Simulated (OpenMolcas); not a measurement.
# triplet AlHCl2: a chain of runs

Wanted: a single-point energy (UHF/STO-3G), then the energy (CASSCF(2,2)/STO-3G), then a single-point energy (CASPT2(2,2)/STO-3G), then the energy (SC-NEVPT2(2,2)/STO-3G), then the energy (MRCI(2,2)/STO-3G) of triplet AlHCl2. 

The calculation is run with OpenMolcas 26.06.

2 further runs of the same task are left out: 1 for a known fault of the program, 1 set aside as unsound or not needed.

## 1. Starting point

AlHCl2: 4 atoms, total charge 0, spin state triplet. As SMILES of the parent species, `[Cl][AlH][Cl]`. Geometry: a GFN2-xTB relaxation, a rough one for these elements and not checked as a minimum. That shape belongs to the parent species and isn't relaxed for this state.

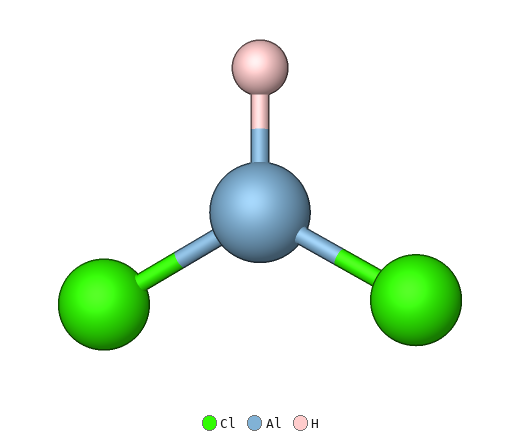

The structure, seen from a chosen angle (chlorine green, aluminium light blue, hydrogen pink).

## 2. The energy at UHF/STO-3G (run 1)

step1.inp reads:

```
* AlCl2H Hartree-Fock

&GATEWAY
  BASLIB=$CurrDir
  COORD
  4
  angstrom
  Cl      -1.235530       0.698500       1.381720
  Al       0.074290       0.053700      -0.018640
  Cl      -0.121060      -1.680270      -1.042320
  H        1.282300       0.928070      -0.320760
  BASIS=STO-3G
  GROUP=NoSym

&SEWARD

&SCF
  UHF
  SPIN=3
  SCRAMBLE=0.25
  PRORBITALS=1 1
```

The basis set STO-3G is read from a file made from the Basis Set Exchange's data (not shown).

Run with:

```sh
export MOLCAS_MEM=1860
pymolcas step1.inp > step1.log
```

The log of the run:

```text
--- Start Module: gateway ---
[...]
--- Stop Module: gateway /rc=_RC_ALL_IS_WELL_ ---
--- Start Module: seward ---
[...]
      Basis functions           28
--- Stop Module: seward /rc=_RC_ALL_IS_WELL_ ---
--- Start Module: scf ---
[...]
       Convergence after  22 Iterations
[...]
::    Total SCF energy                              -1148.6010872613
[...]
      Total spin, S                                     1.0025398641
[...]
      Total electronic charge=   48.000000
      Total            charge=   -0.000000
[...]
      Dipole Moment (debye):
      Origin of the operator (angstrom)=   -0.4508   -0.3262    0.1128
                   X=  3.9430E+00               Y=  2.8532E+00               Z= -9.8563E-01           Total=  4.9659E+00
      Quadrupole Moment (debye*angstrom):
[...]
--- Stop Module: scf /rc=_RC_ALL_IS_WELL_ ---
[...]
```

It took 1.7 s on 1 thread of Arm Neoverse V2, shared host; peak memory 0.37 GiB.

## 3. The energy at CASSCF(2,2)/STO-3G (run 2)

step2.input reads:

```
* AlCl2H CASSCF

&GATEWAY
  BASLIB=$CurrDir
  COORD
  4
  angstrom
  Cl      -1.235530       0.698500       1.381720
  Al       0.074290       0.053700      -0.018640
  Cl      -0.121060      -1.680270      -1.042320
  H        1.282300       0.928070      -0.320760
  BASIS=STO-3G
  GROUP=NoSym

&SEWARD

&RASSCF
  FILEORB=$CurrDir/step1.UnaOrb
  SPIN=3
  NACTEL=2 0 0
  INACTIVE=23
  RAS2=2
  ORBLISTING=Nothing
```

The basis set STO-3G is read from a file made from the Basis Set Exchange's data (not shown).

Run with:

```sh
export MOLCAS_MEM=1860
pymolcas step2.input > step2.log
```

The log of the run:

```text
--- Start Module: gateway ---
[...]
--- Stop Module: gateway /rc=_RC_ALL_IS_WELL_ ---
--- Start Module: seward ---
[...]
      Basis functions           28
--- Stop Module: seward /rc=_RC_ALL_IS_WELL_ ---
--- Start Module: rasscf ---
[...]
      Number of active orbitals                  2
[...]
      Spin quantum number                      1.0
[...]
      Active orbitals                            2
[...]
      Number of CSFs                             1
[...]
      Number of root(s) required                 1
[...]
      Convergence after 14 iterations
[...]
      printout of CI-coefficients larger than  0.05 for root  1
      energy=   -1148.599416
      conf/sym  11     Coeff  Weight
             1  uu   1.00000 1.00000
      Natural orbitals and occupation numbers for root  1
      sym 1:   1.000000   1.000000
      ************************************************************************************************************************
      *                                                    Final results                                                     *
[...]
::    RASSCF root number  1 Total energy:  -1148.59941627
[...]
      Total electronic charge=   48.000000
      Total            charge=   -0.000000
[...]
      Dipole Moment (debye):
      Origin of the operator (angstrom)=   -0.4508   -0.3262    0.1128
                   X=  4.0788E+00               Y=  2.9512E+00               Z= -1.0197E+00           Total=  5.1367E+00
      Quadrupole Moment (debye*angstrom):
[...]
--- Stop Module: rasscf /rc=_RC_ALL_IS_WELL_ ---
[...]
```

Wall time 1.6 s (1 thread of Arm Neoverse V2, shared host); peak memory 0.37 GiB.

## 4. A single-point energy at CASPT2(2,2)/STO-3G (run 3)

step3.inp reads:

```
&gateway
 baslib
 $CurrDir
 coord
 4
 angstrom
 Cl      -1.235530       0.698500       1.381720
 Al       0.074290       0.053700      -0.018640
 Cl      -0.121060      -1.680270      -1.042320
 H        1.282300       0.928070      -0.320760
 basis
 STO-3G
 group
 NoSym

&seward

&rasscf
 fileorb
 $CurrDir/step2.RasOrb
 spin
 3
 nactel
 2 0 0
 inactive
 23
 ras2
 2
 orblisting
 Nothing

&caspt2
 imaginary
 0.1
 frozen
 15
```

The basis set STO-3G is read from a file made from the Basis Set Exchange's data (not shown).

Run with:

```sh
export MOLCAS_MEM=1860
pymolcas step3.inp > step3.log
```

The log of the run:

```text
--- Start Module: gateway ---
[...]
--- Stop Module: gateway /rc=_RC_ALL_IS_WELL_ ---
[...]
      Basis functions           28
[...]
--- Start Module: rasscf ---
[...]
      Number of active orbitals                  2
[...]
      Spin quantum number                      1.0
[...]
      Active orbitals                            2
[...]
      Number of CSFs                             1
[...]
      Number of root(s) required                 1
[...]
      Convergence after  4 iterations
[...]
      printout of CI-coefficients larger than  0.05 for root  1
      energy=   -1148.599416
      conf/sym  11     Coeff  Weight
             1  uu   1.00000 1.00000
      Natural orbitals and occupation numbers for root  1
      sym 1:   1.000000   1.000000
      ************************************************************************************************************************
      *                                                    Final results                                                     *
[...]
::    RASSCF root number  1 Total energy:  -1148.59941627
[...]
      Total electronic charge=   48.000000
      Total            charge=   -0.000000
[...]
      Dipole Moment (debye):
      Origin of the operator (angstrom)=   -0.4508   -0.3262    0.1128
                   X=  4.0788E+00               Y=  2.9512E+00               Z= -1.0197E+00           Total=  5.1367E+00
      Quadrupole Moment (debye*angstrom):
[...]
--- Stop Module: rasscf /rc=_RC_ALL_IS_WELL_ ---
--- Start Module: caspt2 ---
[...]
 ###    WARNING: User changed nr of frozen orbitals.                         ###
 ###############################################################################
[...]
      E2 (Variational):          -0.0263493108
      Total energy:           -1148.6257655857
[...]
      Reference weight:           0.98276
[...]
::    CASPT2 Root  1     Total energy:  -1148.62576559
[...]
--- Stop Module: caspt2 /rc=_RC_ALL_IS_WELL_ ---
[...]
```

It took 1.5 s on 1 thread of Arm Neoverse V2, shared host; peak memory 0.37 GiB.

## 5. The energy at SC-NEVPT2(2,2)/STO-3G (run 4)

step4.input reads:

```
&GATEWAY
BasLib = $CurrDir
Coord
4
angstrom
Cl      -1.235530       0.698500       1.381720
Al       0.074290       0.053700      -0.018640
Cl      -0.121060      -1.680270      -1.042320
H        1.282300       0.928070      -0.320760
Basis = STO-3G
Group = NoSym
&SEWARD
&RASSCF
FileOrb = $CurrDir/step2.RasOrb
Spin = 3
Nactel = 2 0 0
Inactive = 23
Ras2 = 2
OrbListing = Nothing
&CASPT2
SC-NEVPT2
Frozen = 15
```

The basis set STO-3G is read from a file made from the Basis Set Exchange's data (not shown).

Run with:

```sh
export MOLCAS_MEM=1860
pymolcas step4.input > step4.log
```

The log of the run:

```text
--- Start Module: gateway ---

                                              &GATEWAY

                       available to each process: 1.9 GB of memory, 1 thread

 Basis Set     1 Label: CL.STO-3G
 Basis set is read from library:.
 basistype.tbl is not found

 Basis Set     2 Label: AL.STO-3G
 Basis set is read from library:.
 basistype.tbl is not found

 Basis Set     3 Label: CL.STO-3G
 Basis set is read from library:.
 basistype.tbl is not found

 Basis Set     4 Label: H.STO-3G
 Basis set is read from library:.
 basistype.tbl is not found

++    Symmetry information:
      ---------------------

                    Character Table for C1

                             E
                    a        1  x, y, xy, Rz, z, xz, Ry, yz, Rx, I
--

++    Basis set information:
      ----------------------

      Basis set label: CL.STO-3G.........

      Electronic valence basis set:
      ------------------
      Associated Effective Charge  17.000000 au
      Associated Actual Charge     17.000000 au
      Nuclear Model: Point charge

[... 125 lines left out ...]
      Nuclear repulsion energy =  168.82664407
[... 77 lines left out ...]
      Convergence after  4 iterations
[... 10 lines left out ...]
      printout of CI-coefficients larger than  0.05 for root  1
[... 1 line left out ...]
      conf/sym  11     Coeff  Weight
[... 6 lines left out ...]
      *                                                    Final results                                                     *
[... 6 lines left out ...]
      RASSCF energy for state  1                  -1148.59941627
[... 12 lines left out ...]
::    RASSCF root number  1 Total energy:  -1148.59941627
[... 29 lines left out ...]
      Dipole Moment (debye):
[... 28 lines left out ...]
      Spin density orbitals for root   1 are written to the SPDORB.1 file
[... 56 lines left out ...]
      Imaginary shift                            0.00
[... 11 lines left out ...]
++ NEVPT2 computation for group   1

********************************************************************************
 Multi-State initialization phase begins for group   1
--------------------------------------------------------------------------------
********************************************************************************
 Compute H0 matrices for state    1
--------------------------------------------------------------------------------
--------------------------------------------------------------------------------
 H0 matrices have been computed.

********************************************************************************
  NEVPT2 EQUATION SOLUTION
--------------------------------------------------------------------------------
 ###############################################################################
 ###    Location: AixRd                                                      ###
 ###    File: LUCIEX                                                         ###
 ###    Premature abort while reading buffer from disk                       ###
 ###    End of file reached                                                  ###
 ###############################################################################

--- Stop Module: caspt2 /rc=-6 ---

.########################.
.# Non-zero return code #.
.########################.

    Timing: Wall=1.30 User=1.08 System=0.22
```

Wall time 1.5 s (1 thread of Arm Neoverse V2, shared host); peak memory 0.37 GiB.

The program stopped with an error.

## 6. The energy at MRCI(2,2)/STO-3G (run 5)

step5.input reads:

```
&gateway
 baslib = $CurrDir
 coord
 4
 angstrom
 Cl      -1.235530       0.698500       1.381720
 Al       0.074290       0.053700      -0.018640
 Cl      -0.121060      -1.680270      -1.042320
 H        1.282300       0.928070      -0.320760
 basis = STO-3G
 group = NoSym

&seward

&rasscf
 fileorb = $CurrDir/step2.RasOrb
 spin = 3
 nactel = 2 0 0
 inactive = 23
 ras2 = 2
 orblisting = Nothing

&motra
 lumorb
 frozen = 15

&guga
 electrons = 18
 spin = 3
 inactive = 8
 active = 2
 ciall = 1

&mrci
 sdci
```

The basis set STO-3G is read from a file made from the Basis Set Exchange's data (not shown).

Run with:

```sh
export MOLCAS_MEM=1860
pymolcas step5.input > step5.log
```

The log of the run:

```text
--- Start Module: gateway ---
[...]
--- Stop Module: gateway /rc=_RC_ALL_IS_WELL_ ---
[...]
      Basis functions           28
[...]
      Number of active orbitals                  2
[...]
      Spin quantum number                      1.0
[...]
      Active orbitals                            2
[...]
      Number of CSFs                             1
[...]
      Number of root(s) required                 1
[...]
      Convergence after  4 iterations
[...]
      printout of CI-coefficients larger than  0.05 for root  1
      energy=   -1148.599416
      conf/sym  11     Coeff  Weight
             1  uu   1.00000 1.00000
      Natural orbitals and occupation numbers for root  1
      sym 1:   1.000000   1.000000
      ************************************************************************************************************************
      *                                                    Final results                                                     *
[...]
::    RASSCF root number  1 Total energy:  -1148.59941627
[...]
      Dipole Moment (debye):
      Origin of the operator (angstrom)=   -0.4508   -0.3262    0.1128
                   X=  4.0788E+00               Y=  2.9512E+00               Z= -1.0197E+00           Total=  5.1367E+00
      Quadrupole Moment (debye*angstrom):
[...]
      *** WARNING: Default frozen orbitals is overwritten by user input.
      *** Default values:  12
[...]
--- Start Module: guga ---
[...]
--- Stop Module: guga /rc=_RC_ALL_IS_WELL_ ---
--- Start Module: mrci ---
[...]
       (But an ACPF correction will be computed)
       USE THE DEFAULT ACPF G-VALUE GFAC=  0.11111111111111110
[...]
                      CI ENERGY: -1148.64239587
[...]
                ACPF CORRECTION:    -0.00483370
[...]
      Total electronic charge=   48.000000
      Total            charge=   -0.000000
[...]
     ACPF CORRECTION:     -0.00483370
[...]
  CI State   1     Total energy:  -1148.64239587     QDav:     -0.00551545     QACPF:     -0.00483370
[...]
--- Stop Module: mrci /rc=_RC_ALL_IS_WELL_ ---
[...]
```

Wall time 1.6 s (1 thread of Arm Neoverse V2, shared host); peak memory 0.37 GiB.

## 7. What came out

```
                                                 quantity                value
                          run 1, UHF/STO-3G: total energy       -1148.60109 Eh
                         run 1, UHF/STO-3G: dipole moment               4.97 D
    run 1, UHF/STO-3G: HOMO energy (highest over α and β)             -1.97 eV
     run 1, UHF/STO-3G: LUMO energy (lowest over α and β)             -1.95 eV
                                  run 1, UHF/STO-3G: ⟨S²⟩                2.008
                  run 2, CASSCF(2,2)/STO-3G: total energy       -1148.59942 Eh
run 2, CASSCF(2,2)/STO-3G: dipole moment (CASSCF density)               5.14 D
                  run 3, CASPT2(2,2)/STO-3G: total energy       -1148.62577 Eh
run 3, CASPT2(2,2)/STO-3G: dipole moment (CASSCF density)               5.14 D
                    run 5, MRCI(2,2)/STO-3G: total energy       -1148.64240 Eh
  run 5, MRCI(2,2)/STO-3G: dipole moment (CASSCF density)               5.14 D
                             run 4, SC-NEVPT2(2,2)/STO-3G  no result (crashed)
```

What this shows: Mulliken charges (run 1, UHF/STO-3G) run from -0.41 on Cl3 to +0.71 on Al2. Mulliken charges (run 2, CASSCF(2,2)/STO-3G) run from -0.42 on Cl1 to +0.71 on Al2; they depend strongly on the basis. Mulliken charges (run 3, CASPT2(2,2)/STO-3G) of the CASSCF density run from -0.42 on Cl1 to +0.71 on Al2; they depend strongly on the basis. 1 of the 5 runs did not end normally.
